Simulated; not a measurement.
# Layer-resolved density of states of Pt(100)-p(2x2)-S, hollow site

The density of states of Pt(100)-p(2x2)-S, hollow site, projected onto the atoms of each layer (PBE-D3(BJ), 12 × 12 k-points in the plane). Symbols along the top name the layers, the dashed line is the Fermi level. The brightest or darkest 1 % of values share one colour.

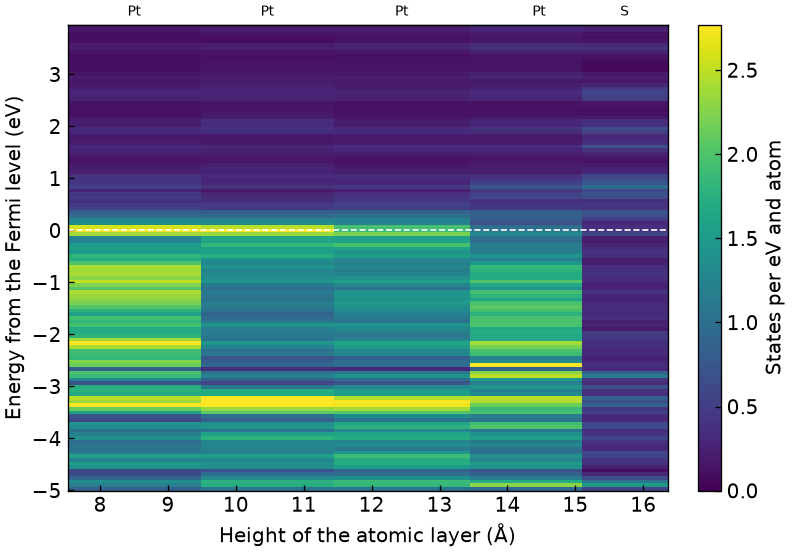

Within 1 eV of the Fermi level the Pt layer at 8.5 Å has the most states, 1.40 per eV and atom, and the S layer at 15.7 Å (one atom a cell, where full layers have four) the fewest, 0.45. Spin–orbit coupling is left out.

Unless a measurement is named, the values are calculated.

The run (SCF and DOS, PBE-D3(BJ), Pt16S, 17 atoms, k-mesh 12×12×1, cutoff 420 eV) took 96 s on 8 threads of Arm Neoverse V2, shared host.
